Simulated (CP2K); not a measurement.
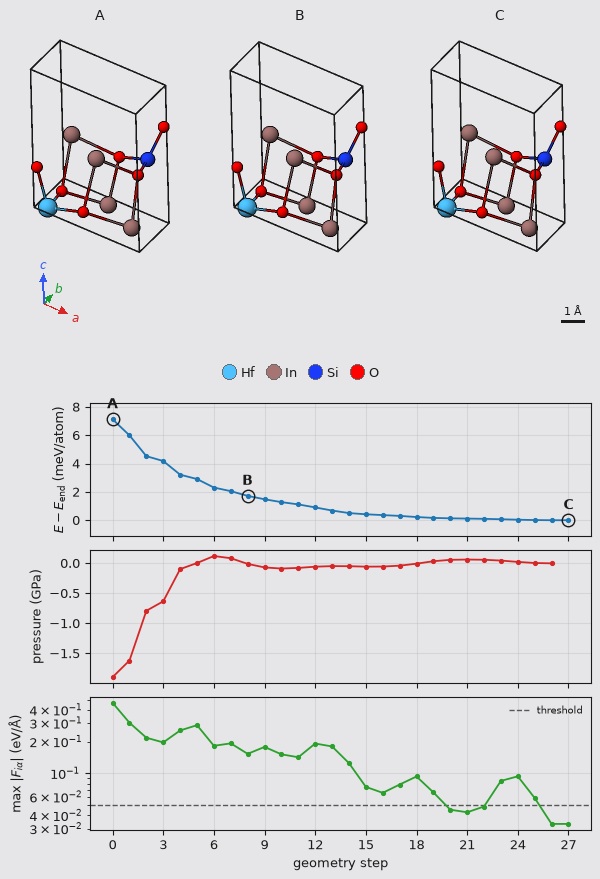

Frames of a relaxation of solid HfIn$_{4}$SiO$_{6}$ (a generated structure, set up in Cm), marked on the history of the run. Style: ball-and-stick. Shown: the cell of the calculation, slightly off an axis.

The run lets cell and atoms move.

Computed with CP2K 2026.2, Kohn-Sham DFT of a periodic cell, PBE with D3(BJ), GTH-PBE with UZH-DZVP basis. (k-point mesh 4 × 4 × 4; occupations fermi-dirac; smearing width 0.05 eV; target pressure 0 GPa; optimiser BFGS; no spin polarisation)

Q: Describe the path.

A: The largest moves relative to the cell, 0.100 Å, are those of In atoms. Largest moves by element: In 0.100 Å, O 0.081 Å, Hf 0.025 Å, Si 0.008 Å. Cell: a = b 6.446 → 6.297 Å (−2.3 %), c 6.494 → 6.476 Å (−0.3 %), α 96.8° → 96.6°, β 96.8° → 96.7°, γ 119.8° → 120.3°. Volume −5.1 %. Some distances before and after: In–O 2.650 → 2.540 Å, In–O 2.595 → 2.688 Å, In–O 2.462 → 2.389 Å, In–O 2.406 → 2.369 Å. Among the angles between lasting bonds that change: Hf–O–Si 151.7° → 146.4°, O–Hf–O 144.3° → 149.3°, In–O–In 106.0° → 108.7°. Within 0.06 Å the space group is Cm at the start and Cm at the end; at a tighter tolerance small leftover displacements or strains of the cell lower it. After 27 geometry steps the energy has fallen by 7.1 meV per atom. The largest force component goes from 0.47 to 0.033 eV/Å. From step 0 to 8: In atoms move most (0.05 Å), volume −3.7 %, energy −5.4 meV per atom. From step 8 to 27: an O atom moves most (0.06 Å), volume −1.5 %, energy −1.7 meV per atom.

The PBE+D3(BJ) cell relaxation behind this (12 atoms in its input) needed 13 min of wall time on 6 MPI ranks of Intel Xeon 6975P-C (Granite Rapids). Launch command: `OMP_NUM_THREADS=1 mpirun -n 6 cp2k.psmp -i hfin4sio6_vcrelax.inp -o hfin4sio6_vcrelax.out`. The host was shared with other jobs.
